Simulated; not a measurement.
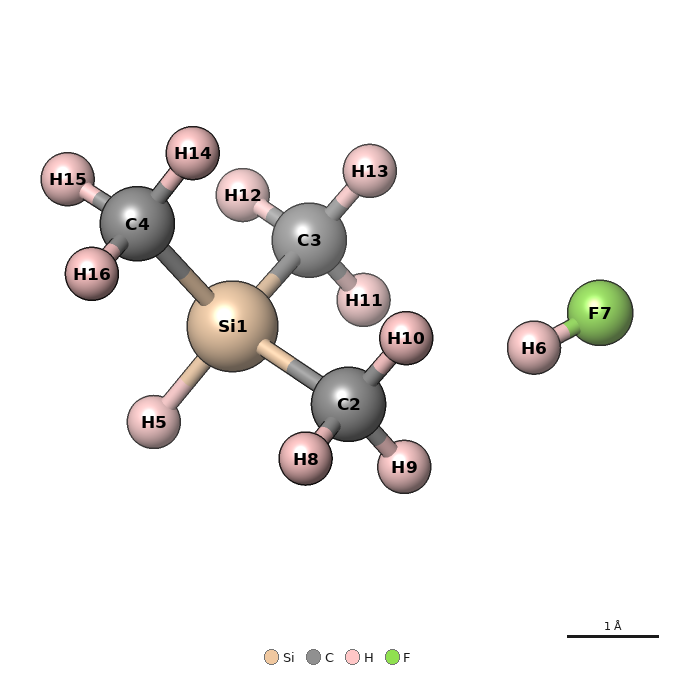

Orthographic view. Distant atoms are faded towards the background colour. The computed structure is the end point of a PBE0-D4/def2-TZVP optimisation. No frequency run is at hand to confirm it as a minimum.

Write the connection table.

Si1: C2, C3, C4, H5
C2: Si1, H8, H9, H10
C3: Si1, H11, H12, H13
C4: Si1, H14, H15, H16
F7: H6
(terminal hydrogens appear only as neighbours)

Timing: the PBE0-D4/def2-TZVP run behind this (16 atoms in its input) needed 3.9 min of wall time on 8 threads of Intel Xeon at 2.5 GHz. The host was shared, so the time is rough. The program was a development build.
